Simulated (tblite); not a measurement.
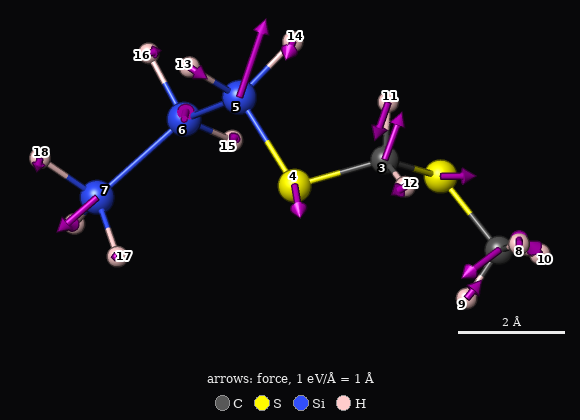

Starting geometry of C2H12S2Si3 with the computed forces as purple arrows. A ball-and-stick model, seen at a tilt.

Method: GFN2-xTB geometry optimisation, gas phase in tblite. 

### Is this structure relaxed? If not, where do the atoms go?

It isn't relaxed: the largest force vector, on a Si atom, is 1.60 eV/Å. The final displacements have little in common with the starting forces (cosine between the two patterns 0.14). The energy falls by 60.7 kJ/mol in 159 geometry steps. An H atom moves most after the best rigid fit: 1.43 Å. By element the largest moves are H 1.43 Å, S 1.08 Å, C 0.74 Å, Si 0.69 Å. Near-neighbour distances that change, for instance: Si–Si 2.240 → 2.321 Å, S–Si 2.122 → 2.170 Å, C–H 1.116 → 1.087 Å, H–Si 1.491 → 1.462 Å. Among the angles between lasting bonds that change: Si–Si–H 106.8° → 120.1°, S–Si–H 113.1° → 102.8°, C–S–Si 109.1° → 100.4°. Groups turn about C–S by about 45°, S–Si by about 35°, C–S by about 25°. Cost: 3.5 s on 1 thread of Arm Neoverse N1, with other jobs on the host.
